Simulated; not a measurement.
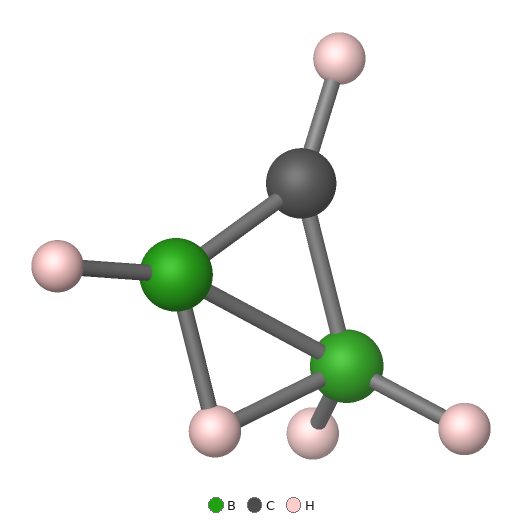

Ball-and-stick drawing of a structure.

The species is neutral and a spin doublet.

What is the molecular formula?

CH₅B₂, 8 atoms: 1 carbon, 5 hydrogen and 2 boron.

Which point group does it belong to?

Cs.

How many sets of symmetry-equivalent atoms are there?

7: 1 B, 1 B, 1 C, 1 H, 1 H, 1 H, 2 H.

How many bonds of each kind are drawn?

5 B–H, 2 C–B, 1 B–B, 1 C–H. Sticks follow a distance rule.

More results for the same structure follow; atom numbers are the same in all pictures, views and colours differ. The geometry was computed by an optimisation with PBE0-D4/def2-TZVP. No frequency run is at hand to confirm it as a minimum.

**Electronic properties**

No frequency run is at hand to confirm it as a minimum. Method: UKS B3LYP-D4/def2-TZVPP.

Computed properties:

- ⟨S²⟩ of the determinant: 0.754
- dispersion correction: −16.0 kJ/mol

**Dipole moment**

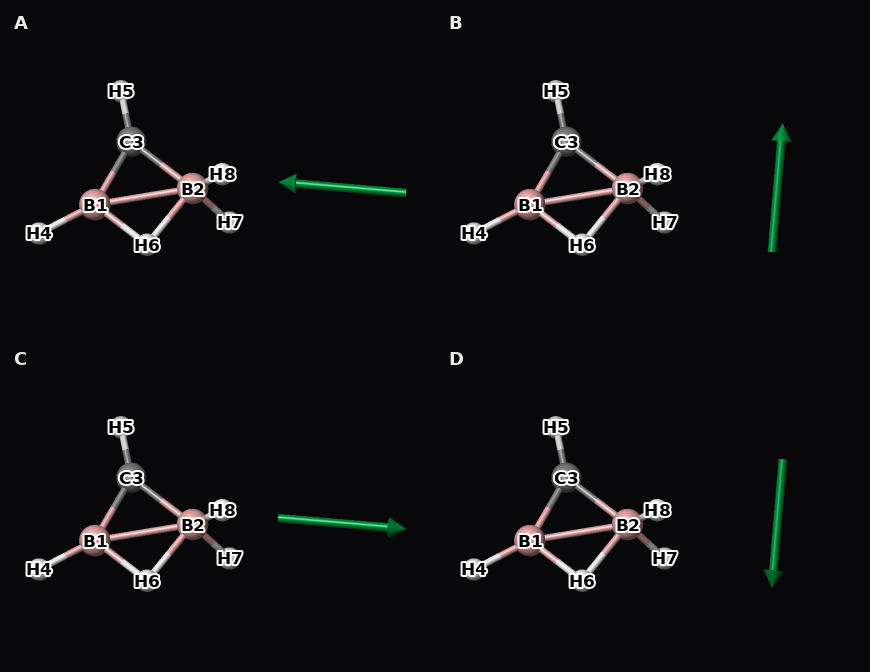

The same molecule four times, each with an arrow. No frequency run is at hand to confirm it as a minimum. Level of theory: UKS PBE0-D4/def2-TZVP.

Which arrow points along the dipole moment, from the negative to the positive end?

A. The dipole moment is 0.97 D; it points from the side of H7, H8 to the side of H4 (the outermost atoms at the two ends).

**Charges**

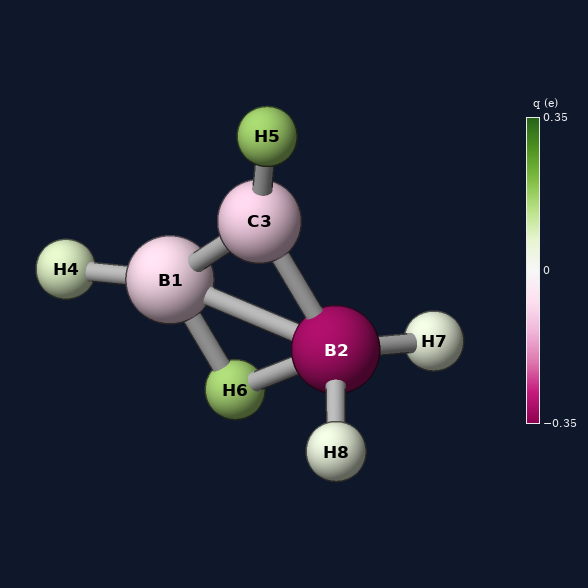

Atoms are coloured by their Mulliken charges. No frequency run is at hand to confirm it as a minimum. Properties computed with UKS PBE0-D4/def2-TZVP.

Give the Mulliken charges atom by atom.

| atom | value (e) |
| --- | --- |
| B1 | −0.07 |
| B2 | −0.31 |
| C3 | −0.09 |
| H4 | 0.08 |
| H5 | 0.16 |
| H6 | 0.15 |
| H7 | 0.04 |
| H8 | 0.04 |

Mulliken values depend strongly on the basis set and can even reverse the polarity of a bond.

Wall time of the runs with 8 atoms in the input: B3LYP-D4/def2-TZVPP, 1.9 s; PBE0-D4/def2-TZVP, 15 s. They ran on 2 threads of Intel Xeon Platinum 8488C. Launch command: `dft run in.yaml --threads 2 --pin off --events-out ev --progress --plain --max-ram 4352MiB`. This isn't a like-for-like benchmark. The hosts were shared, and the program was a development build.
